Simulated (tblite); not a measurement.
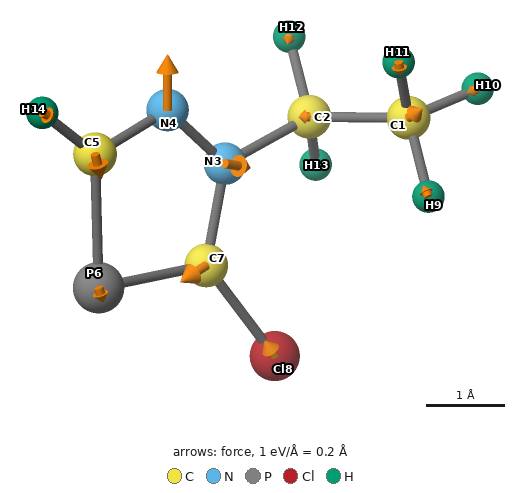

Starting geometry of C$_{4}$H$_{6}$ClN$_{2}$P with the computed forces as orange arrows. The picture is a ball-and-stick view, seen at a tilt.

Level of theory: GFN2-xTB geometry optimisation, gas phase (tblite 0.8.0). 

Q: Is this structure relaxed? If not, where do the atoms go?

A: It isn't relaxed: the largest force vector, on N4, is 3.72 eV/Å. The final displacements follow the starting forces only in part (cosine between the two patterns 0.39). The largest move after the best rigid fit is that of H11, 0.27 Å. By element the largest moves are H 0.27 Å, Cl 0.25 Å, C 0.14 Å, N 0.14 Å, P 0.09 Å. Among the contacts that change: P6–C7 1.821 → 1.735 Å, C7–Cl8 1.773 → 1.711 Å, C2–N3 1.495 → 1.443 Å, N3–N4 1.271 → 1.318 Å. Bond angles that change, for instance: N4–C5–P6 106.3° → 116.2°, N3–N4–C5 120.6° → 111.2°, N3–C7–P6 105.0° → 113.0°. Over 68 geometry steps the energy falls by 69.0 kJ/mol.
